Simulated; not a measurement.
# Tunnelling across a broken In chain: predicting one gap

Set-up. Plane waves with PAW datasets at the program's default cutoffs, Fermi-Dirac smearing of 0.05 eV, chains in boxes 7.5 Å wide or more, moments seeded when the perfect chain is relaxed. PBE, no spin-orbit coupling; one bond is opened by s Å beyond its relaxed length, the other atoms of a straight cell of 12 kept, without spin, and the conductance taken at 300 K.

| run | G (G₀) | largest error term (%) | s | ln G |
| --- | --- | --- | --- | --- |
| +1.8 Å | 0.608 | 2 | 1.8 | −0.4975 |
| +2.5 Å | 0.1755 | 2 | 2.5 | −1.74 |
| +3.3 Å | 0.03999 | 1 | 3.3 | −3.219 |

One run is withheld: run = +4.2 Å, with s = 4.2. Fit a straight line ln G = a + b × s to the 3 rows shown and predict it.

**Fit.** The means are 2.533 for s and −1.819 for ln G. The sum of products of deviations is −2.045 and the sum of squares in s is 1.127, so b = −2.045 / 1.127 = −1.815 and a = −1.819 − (−1.815) × 2.533 = 2.78. The residuals' standard deviation, with 1 degree of freedom, is σ = 0.023.

**Prediction.** ln G = 2.78 + (−1.815) × 4.2 = −4.844, that is 0.00788 G₀. The run gave 0.00767 G₀ (ln G = −4.871), so the prediction less the run is +0.027. The standard error of a prediction there, σ√(1 + 1/3 + (4.2 − 2.533)²/1.127), is 0.044, and the miss is 0.61 times that, for a point outside the fitted range. With so few rows σ is itself uncertain.

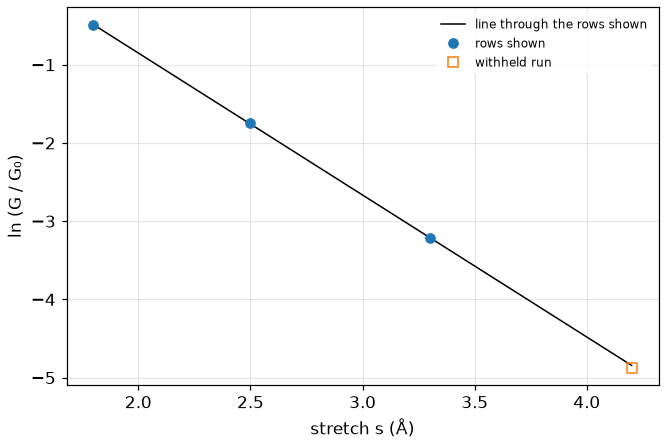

The fitted line, the rows shown and the withheld run.

**Limits.** Between neighbouring runs the slope of ln G lies between −1.85 and −1.77 per Å, so one exponential is an approximation. Error terms (up to 2 %, withheld run included) bound how much a small miss can mean. Broken ends may want a moment where none was allowed. No image potential, spin-orbit coupling or relaxation; a bent or dimerised chain may be lower in energy. Series of this kind are told only where this holds: one magnetic state in all runs, error terms under 60 %, and the runs' own leads conduct as the perfect chain does. 36 of 42 did.

Wall times in the study that this comes from, which may hold more runs than are used here (SCF, transmission and DOS, PBE, In, 12 atoms, k-mesh 1×1×4, cutoff 420 eV): 4 runs, 41 to 43 s each, on 4 threads of Arm Neoverse V2, shared host.
